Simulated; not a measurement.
# CoRu: from a guess to a relaxed structure, part 2 of 2

Where does this trial cell of CoRu go when cell and atoms are let free?

DFT PBE, scalar-relativistic, plane waves, PAW. Earlier steps stand in the parts before.

## (4) Relaxation on the finer mesh

The end of the coarse run is made exact in the group found at a tolerance of 0.06 Å and reduced to its primitive cell. The moments had died out, so spin is switched off.

File input.yaml:

```yaml
crystal:
  lattice:
    - [0.0, 2.5750055776, 2.5750055776]
    - [2.5750055776, 0.0, 2.5750055776]
    - [2.5750055776, 2.5750055776, 0.0]
  atoms:
    - { symbol: Co, position: [0.0, 0.0, 0.0] }
    - { symbol: Ru, position: [0.75, 0.75, 0.75] }
basis:
  ecutwfc: 420
kpoints:
  mp_grid: { grid: [18, 18, 18] }
hamiltonian:
  xc: pbe
scf:
  occupations: { method: gaussian, width: 0.1 }
output:
  forces: true
  stress: true
  eigenvalues: true
  write_density: true
  write_potential: true
  elf: true
  volumetric_format: npy
relax:
  adjacent_minimum: "off"
  f_tol: 0.01
  max_steps: 80
  cell: { stress_tol: 0.05 }
```

Command:

```sh
$ dft run input.yaml --threads 1 --pin off --max-ram 2560MiB --backend cpu --events-out ev --progress --plain --runs-dir out
```

What it wrote, shortened:

```text
Warning: RAYON_NUM_THREADS=1 ignored (pool sized by the plan → 1); use --threads N
[...]
Pseudopotentials: kind: paw
Pseudopotential: Co, paw, valence charge 17, recommended cutoff 420 eV (normal), Co.paw
Pseudopotential: Ru, paw, valence charge 16, recommended cutoff 420 eV (normal), Ru.paw
Functional definition: PBE
[...]
Crystal: 2 atoms, lattice volume = 34.148 Å³
Basis set: ecut = 420 eV, 645 PW (Γ), exchange–correlation on 50×50×50 points (8 copies of the dense FFT grid, shifted against one another)
Bands: 21, of which v1, the nominal top of the filled ones, is band 17 counted from 1 (16 counted from 0)
Symmetry: 24 space group operations
Space group: F-43m (ITA 216), of the structure as read, at distance tolerance 3.2e-5 Å
k-points: 195 of 5832 (time reversal used)
[...]
  atom   1  Co    -0.00000000    -0.00000000    -0.00000000
  atom   2  Ru    -0.00000000     0.00000000     0.00000000
[...]
--- Stress (GPa, compression-positive) ---
        0.033919      -0.000000      -0.000000
       -0.000000       0.033919       0.000000
       -0.000000       0.000000       0.033919
  P = ⅓ Tr σ = 0.0339 GPa (0.339 kbar)
--- Band table (eV; the first three rows and the last of 195) ---
[... band rows left out ...]
[...]
--- Relaxed structure (2 steps of the walk, 2 accepted, 1 SCFs on fresh bases) ---
  F+E_penalty+E_count = -11002.48816653 eV   max|allowed force component| = 1.087e-16 eV/Å   (the final SCF, on the basis selected at the relaxed cell)
  cell:  # Å, volume = 34.1865 Å³
    - [1.2738430082238975e-34, 2.5759752020227946, 2.5759752020227946]
    - [2.5759752020227946, 8.359594741469329e-36, 2.5759752020227946]
    - [2.5759752020227946, 2.5759752020227946, 1.3574389556385907e-34]
  atoms:
    - { symbol: Co, position: [-7.732529649775175e-35, 8.511625836150509e-35, 8.94012873865694e-35] }
    - { symbol: Ru, position: [0.7500000000000001, 0.7500000000000001, 0.7500000000000001] }
```

Wall time 1.8 min (1 thread of Intel Xeon at 2.50GHz (Skylake/Cascade Lake), shared host); peak memory 0.48 GiB.

The steps of the relaxation:

| step | E - E(step 1) (eV/cell) | largest force component (eV/Å) | pressure (GPa) | volume (Å³) |
| --- | --- | --- | --- | --- |
| 1 | 0.0000 | 0.0000 | 0.21 | 34.15 |
| 2 | 0.0000 | 0.0000 | 0.03 | 34.19 |
| 3 | 0.0000 | 0.0000 | 0.03 | 34.19 |

Step 1 is the start. Step 3 repeats the geometry before it on a plane-wave basis chosen anew for that cell, so its energy need not be comparable with the rows above.

Lengths and angles in the start's conventional setting:

|  | before | after | change |
| --- | --- | --- | --- |
| a (Å) | 5.150 | 5.152 | 0.0 % |
| b (Å) | 5.150 | 5.152 | 0.0 % |
| c (Å) | 5.150 | 5.152 | 0.0 % |
| volume (Å³/atom) | 17.07 | 17.09 | +0.1 % |
| shortest distance (Å) | 2.230 | 2.231 | 0.0 % |
| space group (0.01 Å) | F-43m | F-43m | same |

The run keeps the 24 symmetry operations of the start, so it could not have lowered the symmetry.

Axes a, b and c in the maps are those of this run's conventional cell (a, b, c = 5.152, 5.152, 5.152 Å).

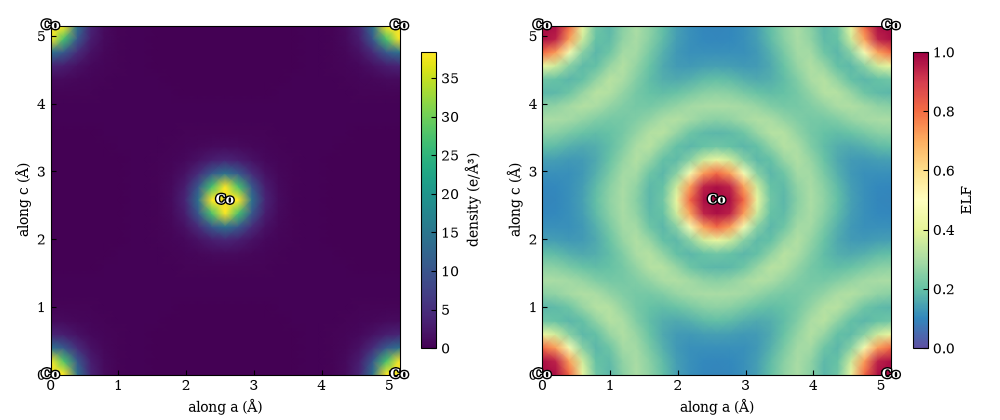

Density (left) and ELF (right) in a lattice plane of the grid's cell (edges 5.15 and 5.15 Å, at 0.000 of the third edge), which holds Co. Only atoms in the plane are labelled; the density scale stops at 38.37 e/Å³. Both are smooth fields of the valence electrons: close to the nuclei they are not physical.

## (5) Changing settings: pseudopotentials.kind nc, preconditioner ldos, ecutwfc left out

input.yaml, as its differences from that of step 4:

```diff
@@ -8,4 +8,2 @@
     - { symbol: Ru, position: [0.75, 0.75, 0.75] }
-basis:
-  ecutwfc: 420
 kpoints:
@@ -14,12 +12,10 @@
   xc: pbe
+  pseudopotentials: { kind: nc }
 scf:
   occupations: { method: gaussian, width: 0.1 }
+  mixing: { preconditioner: ldos }
 output:
   forces: true
+  eigenvalues: true
   stress: true
-  eigenvalues: true
-  write_density: true
-  write_potential: true
-  elf: true
-  volumetric_format: npy
 relax:
```

Command:

```sh
$ dft run input.yaml --threads 1 --pin off --max-ram 2560MiB --backend cpu --events-out ev --progress --plain --runs-dir out
```

What it wrote, shortened:

```text
Warning: RAYON_NUM_THREADS=1 ignored (pool sized by the plan → 1); use --threads N
[...]
Pseudopotentials: kind: nc
Pseudopotential: Co, nc, valence charge 17, recommended cutoff 1306.14654 eV (normal), Co.nc.paw (PseudoDojo's, or run here from an input of PseudoDojo's: the run reads no file of this project's for it)
Pseudopotential: Ru, nc, valence charge 16, recommended cutoff 1142.878222 eV (normal), Ru.nc.paw
[... 1 set-up line as earlier in the session ...]
[...]
Crystal: 2 atoms, lattice volume = 34.148 Å³
Basis set: ecut = 1306.14654 eV, 3695 PW (Γ), exchange–correlation on 90×90×90 points (8 copies of the dense FFT grid, shifted against one another)
Bands: 21, of which v1, the nominal top of the filled ones, is band 17 counted from 1 (16 counted from 0)
[... 2 set-up lines as earlier in the session ...]
k-points: 195 of 5832 (time reversal used)
[...]
  atom   1  Co     0.00000000     0.00000000     0.00000000
  atom   2  Ru     0.00000000    -0.00000000     0.00000000
[...]
--- Stress (GPa, compression-positive) ---
        0.041963      -0.000000      -0.000000
       -0.000000       0.041963       0.000000
       -0.000000       0.000000       0.041963
  P = ⅓ Tr σ = 0.0420 GPa (0.420 kbar)
--- Band table (eV; the first three rows and the last of 195) ---
[... band rows left out ...]
[...]
--- Relaxed structure (2 steps of the walk, 2 accepted, 1 SCFs on fresh bases) ---
  F+E_penalty+E_count = -6912.54433528 eV   max|allowed force component| = 3.556e-16 eV/Å   (the final SCF, on the basis selected at the relaxed cell)
  cell:  # Å, volume = 34.1964 Å³
    - [-5.668601386596343e-34, 2.576222835844668, 2.576222835844668]
    - [2.576222835844668, -2.248332909515179e-33, 2.576222835844668]
    - [2.576222835844668, 2.576222835844668, -1.579565330197633e-33]
  atoms:
    - { symbol: Co, position: [-4.970633669074624e-34, 4.503175957249424e-34, 4.47201210979441e-34] }
    - { symbol: Ru, position: [0.7500000000000001, 0.7500000000000001, 0.7500000000000001] }
```

Wall time 6.4 min (1 thread of Intel Xeon at 2.50GHz (Skylake/Cascade Lake), shared host); peak memory 0.75 GiB.

```csv
run,ending,energy change,pressure (GPa),gap (eV),force (eV/Å),cycles,time
step 4,converged,-,0.0,0.00,0.00,-,1.8 min
variant,converged,not comparable,0.0,0.00,0.00,-,6.4 min
```

After a change of potentials the difference of the totals has no physical meaning.

## (6) Summary of results

This closing draws on all 2 parts. Changes of volume or cell count from the first structure of part 1.

| quantity | value |
| --- | --- |
| symmetry at the end (tolerance 0.05 Å) | space group F-43m (No. 216) |
| conventional cell | a = 5.152 Å, b = 5.152 Å, c = 5.152 Å, α = 90.00°, β = 90.00°, γ = 90.00° |
| volume | 17.09 Å³/atom |
| energy over the elements | +1.18 eV/atom |
| gap on the mesh | none (metal) |

In words: The space group F-43m (No. 216) is kept, and the volume per atom grows by 24.9 % from the first guess. The formation energy is positive, so the separate elements lie lower. No finished test with a distortion of lower symmetry is shown, so the end may be a saddle point. A spin-polarised run here lost its starting moments, which speaks against magnetism, though one start doesn't rule it out. Other magnetic orders were not searched.
